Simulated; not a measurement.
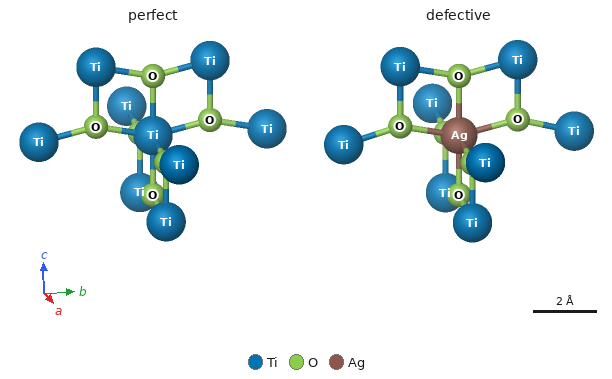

Left: perfect TiO$_{2}$. Right: the same region with one point defect, after relaxing the atoms in a supercell of 108 sites. A ball-and-stick model of the atoms within 3.8 Å of one point, seen slightly off an axis.

These are results of DFT, PBEsol, PAW, plane waves, not measurements. Settings: plane-wave cutoff 420 eV; k-point mesh 1 × 1 × 1; mesh shifted by (0.25, 0.25, 0.25); collinear spin. Fermi-Dirac smearing of 0.01 eV. A uniform background neutralises the charged cell. The axes drawn are those of the host's conventional cell.

> What kind of defect was made?

A titanium atom is replaced by silver.

The charge state of the cell is +1.

> How does the lattice respond?

In the host the Ti atom has 6 O at 1.93 to 1.98 Å; the Ag atom ends with 6 O at 1.99 Å. Of the host's atoms, a titanium atom moves furthest from its site, by 0.09 Å. The cell ends without a net magnetic moment.

Limits of the set-up: the cell is charged, on a uniform background, and energies carry no finite-size correction.

Time and hardware: the PBEsol relaxation behind this (108 atoms in its input) took 9.4 s of wall time on one NVIDIA GB200 GPU, with 8 threads of Arm Neoverse V2. The machine was shared, and the program was a development build.
